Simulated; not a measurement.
# The band structure of 1T-GeF₂ monolayer

1T-GeF₂ monolayer; a = 3.564 Å in the plane. The bands below were taken from an r²SCAN calculation by the program (a plane-wave cutoff of 500 eV and 24 × 24 × 1 k-points). Zero is the top of the valence band.

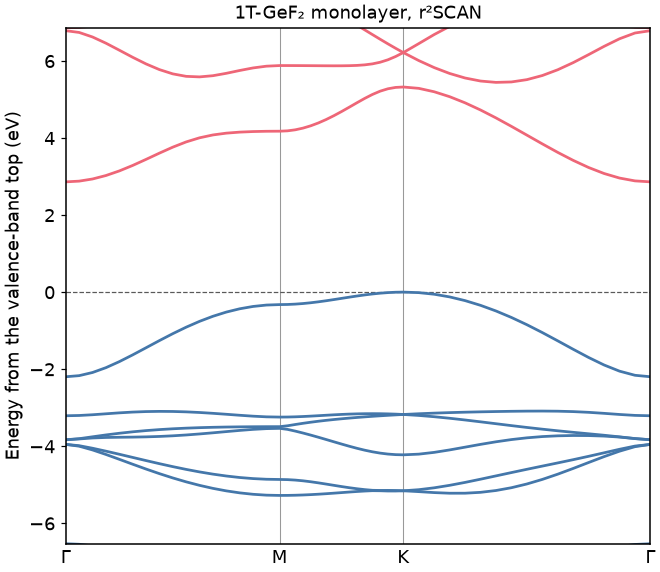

## Questions

1. Where on the path is the highest filled state?
2. Where is the bottom of the conduction band?
3. Is the gap on this path direct, and how large is it?

## Answers

1. At K.
2. At Γ.
3. Indirect, 2.86 eV; the smallest vertical gap is 4.50 eV.

Spin–orbit coupling isn't included.

Cost of the run (SCF, bands and DOS, r2SCAN-D4, GeF2, 3 atoms, k-mesh 24×24×1, cutoff 500 eV): 25 s of wall time on 4 threads of Arm Neoverse V1, shared host.
